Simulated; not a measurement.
Fr²⁺ (Z = 87, 85 electrons) in the configuration [Xe] 4f14 5d10 6s2 6p5 (high spin). It is put inside a hard spherical wall of varying radius. Level of theory: scalar-relativistic Kohn-Sham, PBE, spin-polarised, spherical densities, finite nucleus. Computed with the in-house radial solver. Wanted, and plotted below: the outer orbital energies (spin up), on a scale that is linear within ±10 eV and logarithmic beyond.

The levels rise as the wall closes in: 5f↑ goes from −7.21 eV at 20 bohr to 161.5 eV at 1.5 bohr and passes zero between 4 and 3 bohr. On compression 5f↑ drops below 6d↑ between 4 and 3 bohr, 5f↑ drops below 7s↑ between 5 and 4 bohr, 5f↑ drops below 6p↑ between 3 and 2 bohr and 5f↑ drops below 6s↑ between 2 and 1.5 bohr; in each crossing pair the level of higher l rises less. The fastest to rise is 7s↑ (by 668.1 eV), the slowest 5d↑ (by 127.4 eV): the wall presses hardest on the most extended orbitals.

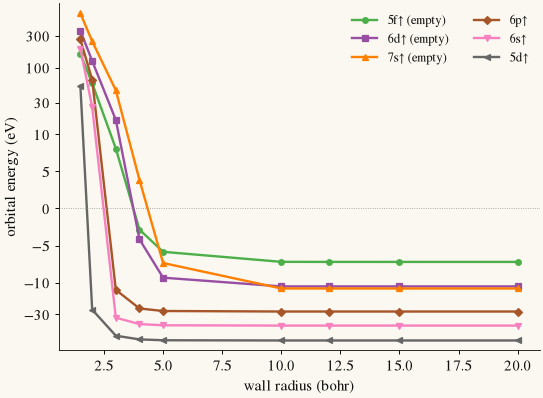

Timing: 9 timed runs behind this took 0.35 to 0.38 s of wall time each (median 0.38 s), on one thread (processor not recorded).
